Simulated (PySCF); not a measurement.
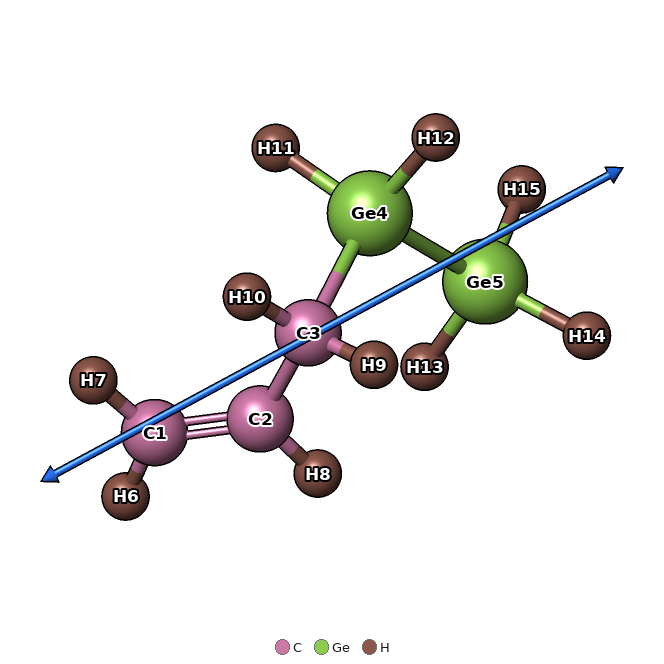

The double arrow shows the direction of the transition dipole to excited singlet state 1 (its length means nothing). The computed structure is the end point of a PBE0-D3(BJ)/def2-SVP optimisation. No frequency run is at hand to confirm it as a minimum. Level of theory: TDDFT ωB97X-D/def2-SVPD, vertical, gas phase, core orbitals frozen in the response (PySCF 2.14.0).

Question: How is the transition polarised?

Answer: Close to the long direction C1···Ge5.

Question: Give its energy, strength and character.

Answer: 6.74 eV (184 nm), oscillator strength 0.50, mainly HOMO → LUMO (weight 0.73); transition dipole 4.44 D.

Time and hardware: the TDDFT wB97X-D/def2-SVPD run behind this (15 atoms in its input) took 2.3 min of wall time on one thread (processor not recorded).
